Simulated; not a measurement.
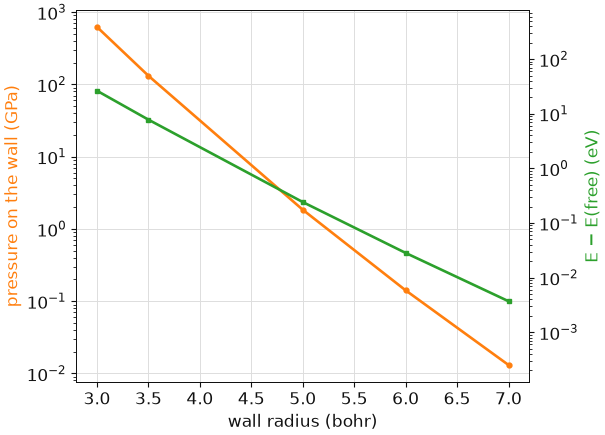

System: the curium ion Cm²⁺, configuration [Rn] 5f8 (high spin). It is put inside a hard spherical wall of varying radius. Level of theory: scalar-relativistic Kohn-Sham, LDA (Slater exchange, VWN5 correlation), spin-polarised, spherical densities, finite nucleus. Computed with the in-house radial solver. The plot shows the pressure on the wall (left axis) and the energy above the free species (right axis).

> Read the pressure and the energy cost of confinement.

The pressure grows from 0.013 GPa at 7 bohr through 1.8 GPa at 5 bohr to 620 GPa at 3 bohr, and the energy above the free species from 0.00369 eV through 0.242 eV to 26.3 eV. The pressure is −dE/dV with V = 4πR³/3.

Time and hardware: 9 timed runs behind this took 0.33 to 0.39 s of wall time each (median 0.36 s), on one thread (processor not recorded).
